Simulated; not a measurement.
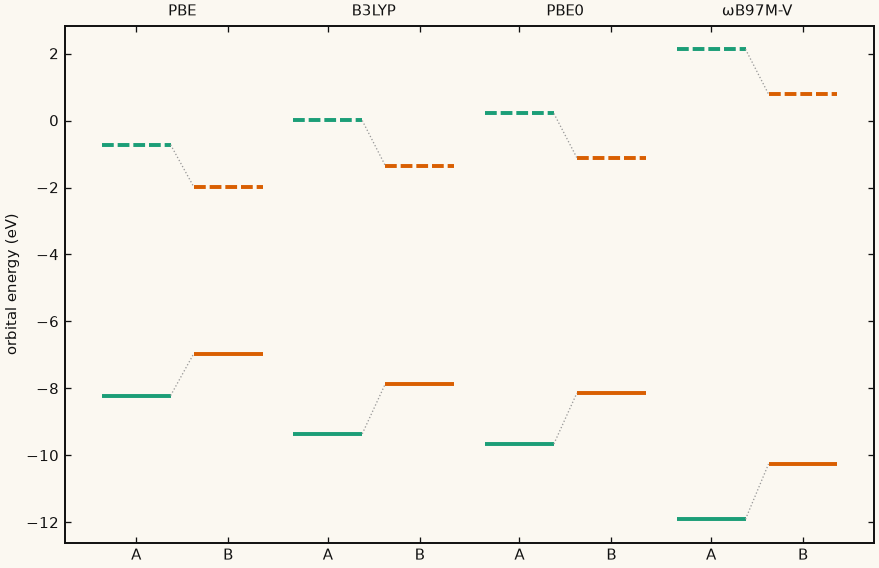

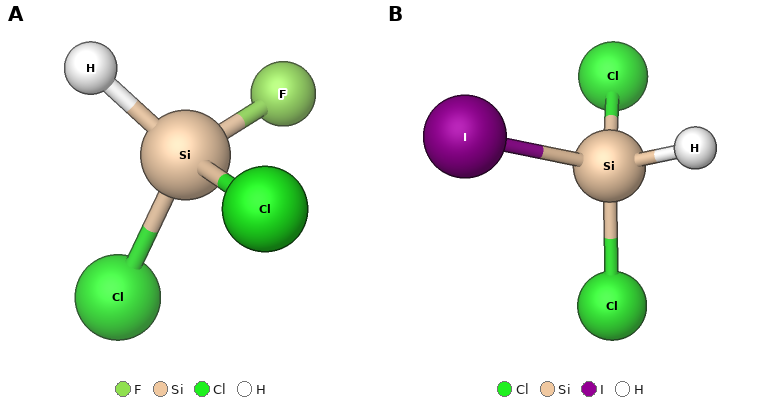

One change: A, SiHCl₂F (SMILES F[SiH](Cl)Cl), becomes B, SiHICl₂ (SMILES Cl[SiH](Cl)I). F on Si is replaced by I. HOMO (solid) and LUMO (dashed) computed in def2-TZVPP at PBE0-D4/def2-TZVP geometries, both minima by their frequencies, gas phase. Empty levels above zero depend strongly on the basis.

Q: What does the change do to HOMO and LUMO?

A: PBE: the HOMO rises by 1.24 eV, the LUMO falls by 1.25 eV, and the separation goes from 7.49 to 5.00 eV. B3LYP: the HOMO rises by 1.49 eV, the LUMO falls by 1.34 eV, and the separation goes from 9.36 to 6.52 eV. PBE0: the HOMO rises by 1.52 eV, the LUMO falls by 1.32 eV, and the separation goes from 9.87 to 7.02 eV. ωB97M-V: the HOMO rises by 1.65 eV, the LUMO falls by 1.34 eV, and the separation goes from 14.03 to 11.05 eV.

Q: Do the functionals agree on the effect?

A: They agree on the direction for both levels; the HOMO shift lies between 1.24 and 1.65 eV and the LUMO shift between −1.34 and −1.25 eV, while the separations themselves differ by up to 6.5 eV between functionals.

Known limits of this run: core potentials past krypton; spin-orbit coupling is left out, and with I it can shift these values.
